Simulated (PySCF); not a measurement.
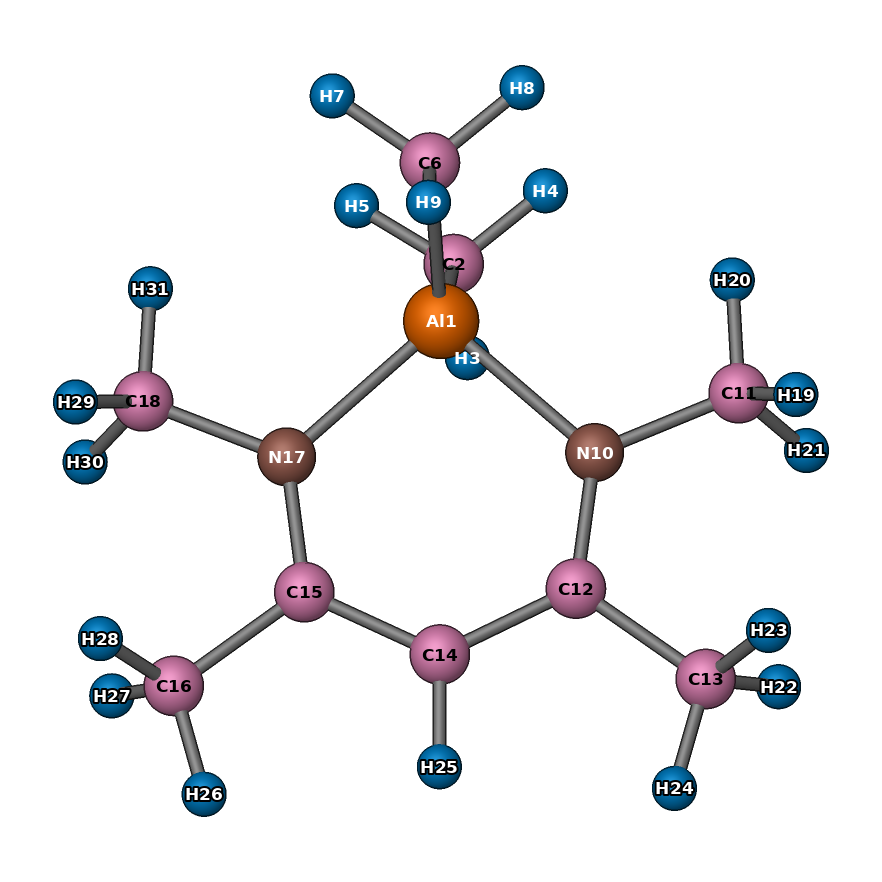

The questions are on isotropic NMR shieldings of the H atoms. The computed structure is the end point of a PBE0-D3(BJ)/def2-SVP optimisation. No frequency run is at hand to confirm it as a minimum. Properties computed with GIAO B3LYP/pcSseg-1 (pcSseg-2 on Al) NMR shielding, non-relativistic, gas phase (PySCF 2.14.0).

Which H atom is the most shielded (lowest chemical shift)?

H9 (32.37 ppm).

Which H atom is the least shielded (highest chemical shift)?

H25 (26.76 ppm).

How wide is the range of H shifts?

5.61 ppm.

List the isotropic NMR shieldings of the H atoms.

| atom | σ (ppm) |
| --- | --- |
| H3 | 32.36 |
| H4 | 32.21 |
| H5 | 32.20 |
| H7 | 32.22 |
| H8 | 32.22 |
| H9 | 32.37 |
| H19 | 28.71 |
| H20 | 28.44 |
| H21 | 28.71 |
| H22 | 29.37 |
| H23 | 29.37 |
| H24 | 29.83 |
| H25 | 26.76 |
| H26 | 29.83 |
| H27 | 29.36 |
| H28 | 29.38 |
| H29 | 28.71 |
| H30 | 28.71 |
| H31 | 28.43 |

Timing: the B3LYP/pcSseg-1 Al:pcSseg-2 NMR shielding run behind this (31 atoms in its input) took 38 s (wall time) on 2 threads of AMD EPYC 9R45, with a peak memory of 2.5 GiB. The host was shared, so the time is rough.
